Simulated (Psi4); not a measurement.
# SiCl2 (SMILES Cl[Si]Cl): TPSSh/cc-pVTZ

What is the vertical singlet–triplet gap of SiCl2 at TPSSh/cc-pVTZ? 

Program for the calculation: Psi4 1.11.

3 further runs of the same task are left out: 3 set aside as unsound or not needed.

### Step 1. The structure to begin with

SiCl2 has 3 atoms, charge 0, and is taken as a singlet. As SMILES, `Cl[Si]Cl`. The shape is that of a PBE0-D4/def2-TZVP optimisation.

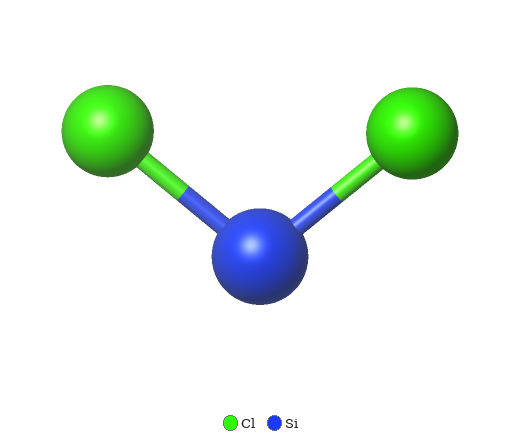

Viewed from a chosen angle; chlorine green, silicon blue.

### Step 2. Energy and gradient at TPSSh/cc-pVTZ

job.py reads:

```python
import psi4

psi4.set_memory(1600000000)
psi4.set_num_threads(1)
psi4.core.set_output_file('output.dat', False)

geom = psi4.geometry("""
Cl     0.55520154     3.03074276     0.63872743
Si    -1.45527809    -0.01965315    -0.79746442
Cl     0.90007655    -3.01108961     0.15873699
units bohr
symmetry c1
no_reorient
no_com
""")

psi4.set_options({
    'puream': True,
    'e_convergence': 1e-09,
    'd_convergence': 1e-08,
    'scf_type': 'pk',
    'dft_radial_points': 99,
    'dft_spherical_points': 590,
})

e_tot, wfn = psi4.gradient('tpssh/cc-pVTZ', return_wfn=True)
psi4.oeprop(wfn, 'DIPOLE', 'QUADRUPOLE', 'LOWDIN_CHARGES')
print('gradient / Eh bohr^-1')
print(e_tot.np.round(6))
print(f'energy = {wfn.energy():.10f} Eh')
```

Command:

```sh
python job.py
```

output.dat:

```text
[...]
  Running in c1 symmetry.
[...]
  Nuclear repulsion =  168.862006363829693
[...]
  Multiplicity = 1
[...]
  Nalpha       = 24
  Nbeta        = 24
[...]
    Number of basis functions: 102
[...]
   @RKS iter   1: -1210.00338030514513   -1.68415e-01   3.67754e-03 DIIS/ADIIS
[...]
   @RKS iter   9: -1210.05488655708245   -1.41199e-10   8.35947e-09 DIIS
[...]
    Orbital Energies [Eh]
    ---------------------
    Doubly Occupied:
       1A   -101.413910     2A   -101.413899     3A    -66.088067
       4A     -9.394700     5A     -9.394688     6A     -7.139887
       7A     -7.139875     8A     -7.137189     9A     -7.137176
      10A     -7.135170    11A     -7.135158    12A     -5.295206
      13A     -3.645417    14A     -3.642417    15A     -3.638936
      16A     -0.830908    17A     -0.805433    18A     -0.496683
      19A     -0.398607    20A     -0.361647    21A     -0.359130
      22A     -0.330301    23A     -0.312819    24A     -0.264573
[...]
  @RKS Final Energy: -1210.05488655708245
   => Energetics <=
    Nuclear Repulsion Energy =            168.8620063638296926
    One-Electron Energy =               -2008.4500069958723998
    Two-Electron Energy =                 699.4251641386535994
    DFT Exchange-Correlation Energy =     -69.8920500636933610
    Empirical Dispersion Energy =           0.0000000000000000
    VV10 Nonlocal Energy =                  0.0000000000000000
    Total Energy =                      -1210.0548865570824546
[...]
  -Total Gradient:
     Atom            X                  Y                   Z
    ------   -----------------  -----------------  -----------------
       1       -0.002846178051    -0.004682393031    -0.002073451784
       2        0.006198246969     0.000099795128     0.003398300306
       3       -0.003363378823     0.004582423487    -0.001331048534
[...]
 Multipole Moments:
 ------------------------------------------------------------------------------------
     Multipole            Electronic (a.u.)      Nuclear  (a.u.)        Total (a.u.)
 ------------------------------------------------------------------------------------
 L = 1.  Multiply by 2.5417464519 to convert [e a0] to [Debye]
 Dipole X            :         -4.6457263            4.3658343           -0.2798920
 Dipole Y            :         -0.0625821            0.0589595           -0.0036226
 Dipole Z            :         -2.5457513            2.3923933           -0.1533581
 Magnitude           :                                                    0.3191730
 L = 2.  Multiply by 1.3450342976 to convert [e a0^2] to [Debye ang]
 Quadrupole XX       :        -76.8256356           48.6622517          -28.1633839
 Quadrupole XY       :         17.2077541          -17.0677365            0.1400176
[...]
```

On the terminal:

```text
Memory set to   1.490 GiB by Python driver.
  Threads set to 1 by Python driver.
gradient / Eh bohr^-1
[[-0.002846 -0.004682 -0.002073]
 [ 0.006198  0.0001    0.003398]
 [-0.003363  0.004582 -0.001331]]
energy = -1210.0548865571 Eh
```

Wall time 76 s (1 thread of Intel Xeon 6975P-C (Granite Rapids), shared host); peak memory 0.88 GiB.

### Step 3. The triplet: the energy at UTPSSh/cc-pVTZ

input.inp reads:

```
memory 1600 mb

molecule {
  0 3
  Cl
  Si 1 2.077288
  Cl 2 2.077363 1 101.28796
  units angstrom
  symmetry c1
  no_reorient
  no_com
}

set {
  basis                cc-pVTZ
  reference            uks
  puream               true
  e_convergence        1e-09
  d_convergence        1e-08
  scf_type             pk
  dft_radial_points    99
  dft_spherical_points 590
  maxiter              200
}

E, wfn = energy('tpssh', return_wfn=True)
print_variables()
```

Command:

```sh
psi4 -i input.inp -o input.out -n 1
```

input.out:

```text
[...]
  Running in c1 symmetry.
[...]
  Nuclear repulsion =  168.862010286718430
[...]
  Multiplicity = 3
[...]
  Nalpha       = 25
  Nbeta        = 23
[...]
    Number of basis functions: 102
[...]
   @UKS iter   1: -1209.92178187837249   -8.68164e-02   3.50083e-03 DIIS/ADIIS
[...]
   @UKS iter  12: -1209.97315808052645   -1.13687e-12   5.62060e-09 DIIS
[...]
   @S^2 Observed:                2.003554377E+00
[...]
    Orbital Energies [Eh]
    ---------------------
    Alpha Occupied:
       1A   -101.422986     2A   -101.422979     3A    -66.094819
       4A     -9.402441     5A     -9.402433     6A     -7.150796
       7A     -7.150789     8A     -7.143082     9A     -7.143074
      10A     -7.143020    11A     -7.143012    12A     -5.304038
      13A     -3.653669    14A     -3.651786    15A     -3.651655
      16A     -0.837603    17A     -0.812866    18A     -0.514998
      19A     -0.408845    20A     -0.373175    21A     -0.364219
      22A     -0.333254    23A     -0.317515    24A     -0.307963
      25A     -0.182168
    Alpha Virtual:
[...]
  @UKS Final Energy: -1209.97315808052645
   => Energetics <=
    Nuclear Repulsion Energy =            168.8620102867184301
    One-Electron Energy =               -2008.1065974047778582
    Two-Electron Energy =                 699.1758037932654588
    DFT Exchange-Correlation Energy =     -69.9043747557324622
    Empirical Dispersion Energy =           0.0000000000000000
    VV10 Nonlocal Energy =                  0.0000000000000000
    Total Energy =                      -1209.9731580805264457
[...]
 Multipole Moments:
 ------------------------------------------------------------------------------------
     Multipole            Electronic (a.u.)      Nuclear  (a.u.)        Total (a.u.)
 ------------------------------------------------------------------------------------
 L = 1.  Multiply by 2.5417464519 to convert [e a0] to [Debye]
 Dipole X            :          0.1663506           -0.5487153           -0.3823647
 Dipole Y            :          0.1365573           -0.4499947           -0.3134374
 Dipole Z            :         -0.0000000            0.0000000           -0.0000000
 Magnitude           :                                                    0.4944145
[...]
```

It took 36 s on 1 thread of Intel Xeon 6975P-C (Granite Rapids), shared host; peak memory 0.88 GiB.

### Step 4. What came out

At TPSSh/cc-pVTZ:

| quantity | value |
| --- | --- |
| singlet: total energy | -1210.05489 Eh |
| singlet: dipole moment | 0.81 D |
| singlet: HOMO energy | -7.20 eV |
| singlet: LUMO energy | -3.31 eV |
| singlet: HOMO–LUMO gap | 3.89 eV |
| singlet: largest force on an atom | 0.364 eV/Å |
| triplet: total energy | -1209.97316 Eh |
| triplet: dipole moment | 1.26 D |
| triplet: HOMO energy (highest over α and β) | -4.96 eV |
| triplet: ⟨S²⟩ | 2.004 |
| vertical energy of the triplet above the singlet | 2.224 eV |

In words: At this shape the triplet lies 2.22 eV (215 kJ/mol) above the singlet. The largest force (singlet) is 0.36 eV/Å: the shape isn't a stationary point for this species at this level.
